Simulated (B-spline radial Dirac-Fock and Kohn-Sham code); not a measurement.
The curium atom. Level of theory: Dirac partial waves in the static Dirac–Fock field with Furness–McCarthy exchange, no polarisation or absorption; calculated with a B-spline radial code.

What should this plot look like? Integrated elastic and transport cross sections for electrons against energy.

The elastic and first transport cross sections are 48.1 and 13.6 bohr² at 69.0 eV, 13.8 and 2.75 bohr² at 1.03 keV and 0.921 and 0.00434 bohr² at 142 keV. Their ratio goes from 3.5 through a lowest value of 2.5 at 97.1 eV and then grows to 210 as the scattering turns forward. The model is rough under about 200 eV.

Here it is:

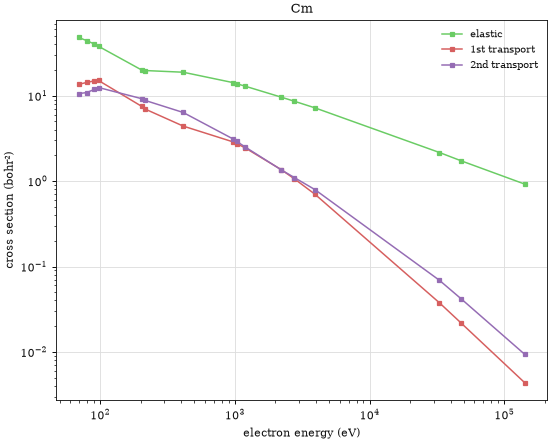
